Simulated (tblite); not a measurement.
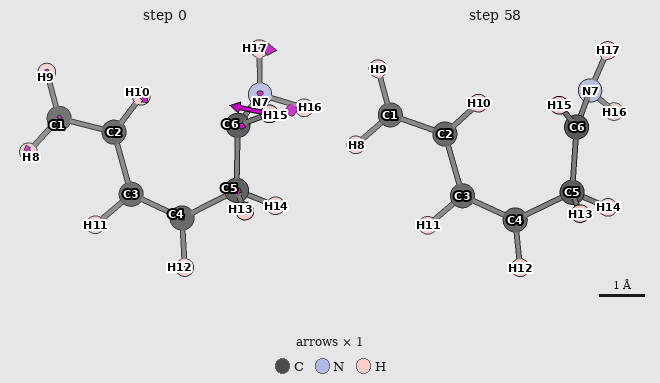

The structure of C6H10N (multiplicity 2) before (left) and after (right) a relaxation, at one scale. The purple arrows give the displacements, at their true length.

Style: ball-and-stick. Shown at a tilt.

Level of theory: GFN2-xTB geometry optimisation, gas phase in tblite. 

**What changed between the two?**

The energy falls by 26.0 kcal/mol in 58 geometry steps. The atom that moves furthest after the best rigid fit is H15 (0.92 Å). By element the largest moves are H 0.92 Å, C 0.20 Å, N 0.13 Å. Near-neighbour distances that change, for instance: C6–N7 1.458 → 1.398 Å, C4–C5 1.460 → 1.517 Å, C3–C4 1.283 → 1.333 Å, C6–H15 1.122 → 1.074 Å. Among the angles between lasting bonds that change: C5–C6–H15 110.3° → 121.3°, N7–C6–H15 106.2° → 116.6°, C3–C2–H10 126.4° → 116.7°. The run took 0.19 s on 1 thread of AMD EPYC 9B45, on a shared host.
